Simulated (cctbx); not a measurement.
# Structure factors of LiBr: free atoms against the crystal

LiBr in the cubic space group Fm3̄m; a = 5.526 Å. Static structure factors of the conventional cell, from a PBE density from GPAW (a 550 eV cutoff and 6 × 6 × 6 k-points), are set against those of free spherical atoms at the same places. The cell and the atoms were relaxed with PBE first.

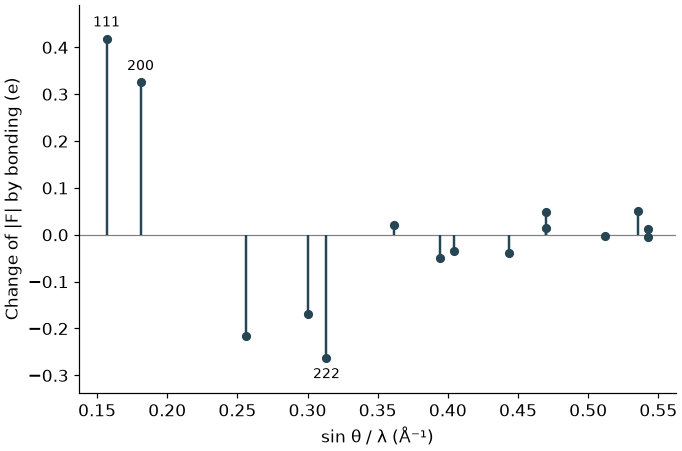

Among the reflections shown the largest change is on 111: |F| goes from 111.63 to 112.05 e, a change of +0.4 %. Past 0.36 Å⁻¹ no reflection shown changes by more than 0.06 e. Bonding rearranges the outer electrons, which are spread out and therefore scatter to small angles alone.

| reflection | d (Å) | free atoms (e) | crystal (e) | change (e) |
| --- | --- | --- | --- | --- |
| 111 | 3.190 | 111.63 | 112.05 | 0.418 |
| 200 | 2.763 | 121.69 | 122.01 | 0.325 |
| 220 | 1.954 | 108.17 | 107.95 | −0.217 |
| 311 | 1.666 | 89.37 | 89.20 | −0.170 |
| 222 | 1.595 | 99.50 | 99.24 | −0.264 |
| 400 | 1.381 | 93.06 | 93.08 | 0.021 |
| 331 | 1.268 | 78.88 | 78.83 | −0.050 |
| 420 | 1.236 | 87.83 | 87.80 | −0.034 |

Values given without a source come from calculations.

Wall times in the study that this comes from, which may hold more runs than are used here (LiBr), on shared hosts:

| program | run | level | atoms | k-mesh | cutoff | hardware | wall time |
| --- | --- | --- | --- | --- | --- | --- | --- |
| GPAW | SCF and density | PBE | 2 | 6×6×6 | 550 eV | 4 MPI ranks of Arm Neoverse V2 | 3.5 s |
| cctbx | structure factors | – | – | – | – | 1 thread of Arm Neoverse V2 | 0.23 s |

Each time is that of one step. Some steps read the files of earlier runs, which need not all be listed here.
